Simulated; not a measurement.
# Electrostatic potential of five layers of 1T-PtS₂

Five layers of 1T-PtS₂ between vacuum on both sides (PBE-D3(BJ), 18 × 18 k-points in the plane). The curve is the electrostatic potential energy of an electron, averaged over planes parallel to the surface; zero is the valence edge.

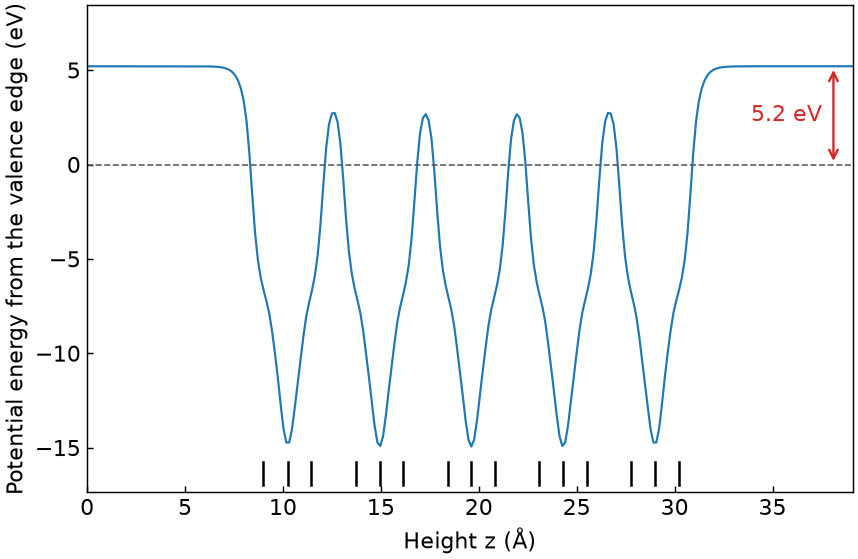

Away from the layers the potential is flat, and its height above the valence edge is the ionisation energy: 5.2 eV on both faces. The ticks at the foot mark the 15 atomic layers, 21.2 Å from the first to the last. Near the atoms the curve depends on how their cores are smoothed; only its flat parts count here. PBE puts the valence edge too high as a rule, so measured ionisation energies tend to be larger.

Values given without a source come from calculations.

The run (SCF, bands and DOS, PBE-D3(BJ), PtS2, 15 atoms, k-mesh 18×18×1, cutoff 420 eV) took 1.9 min on 4 threads of Arm Neoverse V1, shared host.
